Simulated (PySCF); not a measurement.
# What a change does: NMR shielding calculation on C3H6N2Si

System: C3H6N2Si.
Method of run 1: GIAO PBE0/6-31G* NMR shielding, non-relativistic, gas phase (PySCF 2.14.0).

The geometry comes from this level: PBE0-D3(BJ)/def2-SVP. Text and figures count atoms from 1; the logs count them from 0 in places.

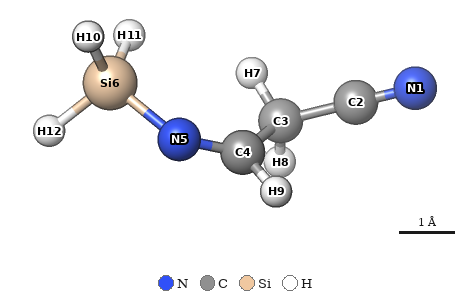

**Figure 1.** The structure as given in the input (ball-and-stick view, seen at a tilt; atoms are numbered from 1 in the order of the input). Bond lengths as drawn: C–C 1.46 to 1.52 Å, C–H 1.10 to 1.11 Å, C–N 1.16 to 1.26 Å, H–Si 1.49 to 1.50 Å and N–Si 1.75 Å.

**Input, run 1**
```
{"job": {"kind": "nmr", "xc": "PBE0", "basis": "6-31G*", "pop": true}, "charge": 0, "multiplicity": 1}
N     -3.143492     1.747698     0.111023
C     -2.362419     0.919203     0.315959
C     -1.369392    -0.123276     0.531377
C     -0.707666    -0.576700    -0.763592
N      0.508196    -0.845293    -0.932698
Si     1.926531    -0.792786     0.087522
H     -0.619015     0.219748     1.260175
H     -1.879211    -0.995860     0.978519
H     -1.414433    -0.693500    -1.609019
H      2.932502     0.057015    -0.607139
H      1.709288    -0.249572     1.471805
H      2.425312    -2.192393     0.199311
```

The first line tells a small driver script what to run in PySCF; the rest is the geometry in Å.

Launched with:
```bash
OMP_NUM_THREADS=1 python <driver script> task.json out
```

Hardware: 1 CPU thread, shared host.

**Output (run 1)**
```
coarse grid: 10728 points
cycle   1  E = -516.4515122863  dE =  5.887e-01  |g| = 5.547e-01  |ddm| = 3.448e+00
cycle   2  E = -516.1730490119  dE =  2.785e-01  |g| = 1.244e+00  |ddm| = 1.659e+00
cycle   3  E = -516.5264852714  dE = -3.534e-01  |g| = 9.529e-02  |ddm| = 1.133e+00
cycle   4  E = -516.5279857515  dE = -1.500e-03  |g| = 5.986e-02  |ddm| = 1.306e-01
cycle   5  E = -516.5286808058  dE = -6.951e-04  |g| = 2.282e-02  |ddm| = 6.061e-02
cycle   6  E = -516.5288049364  dE = -1.241e-04  |g| = 2.858e-03  |ddm| = 2.283e-02
cycle   7  E = -516.5288069345  dE = -1.998e-06  |g| = 9.381e-04  |ddm| = 3.538e-03
final grid: 99768 points
cycle   8  E = -516.4707417181  dE = -1.976e-05  |g| = 5.776e-03  |ddm| = 1.917e-02
cycle   9  E = -516.4707402861  dE =  1.432e-06  |g| = 6.326e-03  |ddm| = 1.287e-02
cycle  10  E = -516.4707506748  dE = -1.039e-05  |g| = 8.083e-04  |ddm| = 6.824e-03
cycle  11  E = -516.4707508160  dE = -1.412e-07  |g| = 2.973e-04  |ddm| = 9.985e-04
cycle  12  E = -516.4707508348  dE = -1.874e-08  |g| = 6.510e-05  |ddm| = 2.489e-04
cycle  13  E = -516.4707508355  dE = -7.150e-10  |g| = 4.186e-05  |ddm| = 7.885e-05
cycle  14  E = -516.4707508358  dE = -3.627e-10  |g| = 1.266e-05  |ddm| = 4.031e-05
converged SCF energy = -516.4707508358

GIAO shielding tensors (ppm)
atom      isotropic    diamagn.    paramagn.     s11        s22        s33       span
  0 N       -6.582     340.861    -347.443   -167.120   -153.773    301.148    468.268
  1 C       89.336     256.839    -167.503    -12.224     -9.004    289.237    301.461
  2 C      168.031     253.889     -85.858    152.634    166.622    184.836     32.203
  3 C       35.285     251.628    -216.343    -51.309     28.046    129.118    180.428
  4 N      -76.917     322.298    -399.215   -414.558    -98.047    281.855    696.413
  5 Si     455.729     882.018    -426.289    432.829    440.105    494.252     61.422
  6 H       28.910      31.621      -2.712     24.256     29.295     33.178      8.922
  7 H       29.428      28.171       1.257     25.508     29.311     33.463      7.955
  8 H       23.370      27.853      -4.483     21.163     22.877     26.071      4.908
  9 H       26.792      29.249      -2.457     24.392     25.250     30.733      6.342
 10 H       26.789      30.439      -3.650     23.287     26.838     30.243      6.956
 11 H       26.870      28.619      -1.748     24.545     25.274     30.793      6.249
```

The input of run 2 differs as follows (lines with − go, lines with + come):
```diff
-"basis": "6-31G*"
+"basis": "6-311+G(2d,p)"
```

How does run 2 compare with run 1?

The total energy of run 2 is 62.2 kcal/mol lower, which measures the change of settings and not a stability. The HOMO goes from −7.34 to −7.59 eV. The LUMO goes from −1.12 to −1.49 eV. The dipole moment goes from 3.13 to 3.26 D. Of all shieldings, the largest change is that of Si6, by −43.4 ppm. Diffuse functions give room to the loosely bound empty orbitals, which lowers the LUMO. The number of SCF iterations is the same. The basis functions go from 100 to 206.

**Output (run 2)**
```
coarse grid: 10728 points
cycle   1  E = -516.4974696671  dE =  5.680e-01  |g| = 5.730e-01  |ddm| = 3.430e+00
cycle   2  E = -516.2066783468  dE =  2.908e-01  |g| = 1.285e+00  |ddm| = 1.656e+00
cycle   3  E = -516.5723170268  dE = -3.656e-01  |g| = 1.043e-01  |ddm| = 9.325e-01
cycle   4  E = -516.5737158116  dE = -1.399e-03  |g| = 6.743e-02  |ddm| = 1.224e-01
cycle   5  E = -516.5745535721  dE = -8.378e-04  |g| = 2.655e-02  |ddm| = 5.934e-02
cycle   6  E = -516.5747083402  dE = -1.548e-04  |g| = 3.096e-03  |ddm| = 2.192e-02
cycle   7  E = -516.5747105490  dE = -2.209e-06  |g| = 1.188e-03  |ddm| = 4.966e-03
final grid: 99768 points
cycle   8  E = -516.5698228716  dE = -3.616e-05  |g| = 5.863e-03  |ddm| = 8.592e-02
cycle   9  E = -516.5698205103  dE =  2.361e-06  |g| = 6.563e-03  |ddm| = 1.234e-02
cycle  10  E = -516.5698310604  dE = -1.055e-05  |g| = 6.745e-04  |ddm| = 6.403e-03
cycle  11  E = -516.5698311359  dE = -7.545e-08  |g| = 3.939e-04  |ddm| = 7.991e-04
cycle  12  E = -516.5698311666  dE = -3.071e-08  |g| = 1.341e-04  |ddm| = 3.582e-04
cycle  13  E = -516.5698311702  dE = -3.612e-09  |g| = 4.827e-05  |ddm| = 1.204e-04
cycle  14  E = -516.5698311706  dE = -4.341e-10  |g| = 1.756e-05  |ddm| = 4.106e-05
converged SCF energy = -516.5698311706

GIAO shielding tensors (ppm)
atom      isotropic    diamagn.    paramagn.     s11        s22        s33       span
  0 N      -34.706     324.080    -358.785   -207.261   -193.739    296.882    504.143
  1 C       68.151     272.849    -204.698    -44.302    -40.742    289.499    333.801
  2 C      159.430     238.533     -79.103    142.156    157.974    178.161     36.005
  3 C       15.348     257.491    -242.143    -79.796      9.496    116.344    196.140
  4 N     -110.039     316.065    -426.104   -458.717   -139.963    268.563    727.280
  5 Si     412.304     877.435    -465.131    383.717    393.759    459.435     75.718
  6 H       28.017      29.181      -1.164     23.523     28.225     32.303      8.780
  7 H       28.679      27.121       1.558     24.559     28.531     32.946      8.388
  8 H       22.673      30.252      -7.579     20.487     22.259     25.272      4.785
  9 H       26.306      27.965      -1.658     24.068     24.770     30.081      6.013
 10 H       26.076      28.607      -2.531     22.612     25.938     29.678      7.065
 11 H       26.357      27.425      -1.068     24.217     24.770     30.083      5.866
```

**The two runs side by side**

| quantity | run 1 | run 2 |
| --- | --- | --- |
| outcome | converged | converged |
| total energy (hartree) | −516.470751 | −516.569831 |
| HOMO (eV) | −7.34 | −7.59 |
| LUMO (eV) | −1.12 | −1.49 |
| dipole moment (D) | 3.13 | 3.26 |
| shielding of N1 (ppm) | −6.6 | −34.7 |
| shielding of C2 (ppm) | 89.3 | 68.2 |
| shielding of C3 (ppm) | 168.0 | 159.4 |
| shielding of C4 (ppm) | 35.3 | 15.3 |
| shielding of N5 (ppm) | −76.9 | −110.0 |
| shielding of Si6 (ppm) | 455.7 | 412.3 |
| shielding of H7 (ppm) | 28.9 | 28.0 |
| SCF iterations | 14 | 14 |
| basis functions | 100 | 206 |
| wall time (shared host) | 10 s | 37 s |

Hardware for the timed run behind this: one thread of Arm Neoverse V1. The machine was shared with other jobs.
